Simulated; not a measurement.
# Work function of Pt(111) under Te

RPBE in the unnamed code; the work function is that of the covered face.

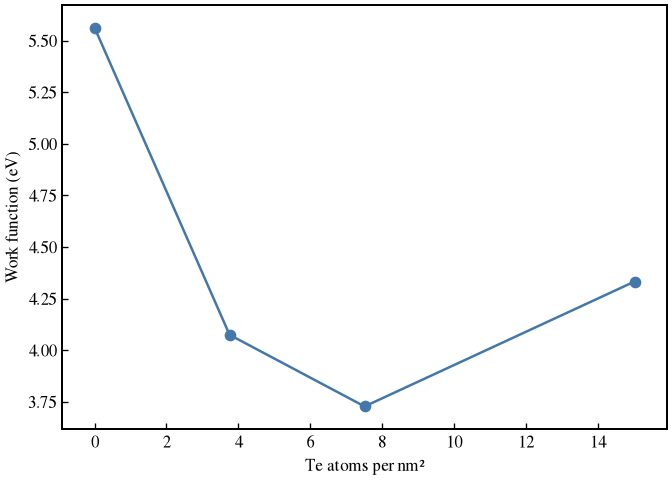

The clean face has 5.56 eV. With Te the work function falls to 3.73 eV at 7.5 per nm², and then rises again to 4.33 eV. Te was placed in fcc hollows in every run. Whether layers this dense form on the real surface, or with other sites, isn't tested.

| Te per nm² | work function (eV) |
| --- | --- |
| 0.00 | 5.56 |
| 3.76 | 4.07 |
| 7.51 | 3.73 |
| 15.03 | 4.33 |

Values given without a source come from calculations.

Wall times in the study that this comes from, which may hold more runs than are used here (unnamed code, RPBE, cutoff 420 eV), all on 4 threads of Arm Neoverse V1, shared host:

| run | formula | atoms | k-mesh | wall time |
| --- | --- | --- | --- | --- |
| relaxation of atoms | Pt | 4 | 12×12×1 | 19 s |
| relaxation of atoms and DOS | TePt16 | 17 | 6×6×1 | 3.7 min |
| relaxation of atoms and DOS | TePt8 | 18 | 6×6×1 | 6 min |
| relaxation of atoms | TePt4 | 5 | 12×12×1 | 50 s |
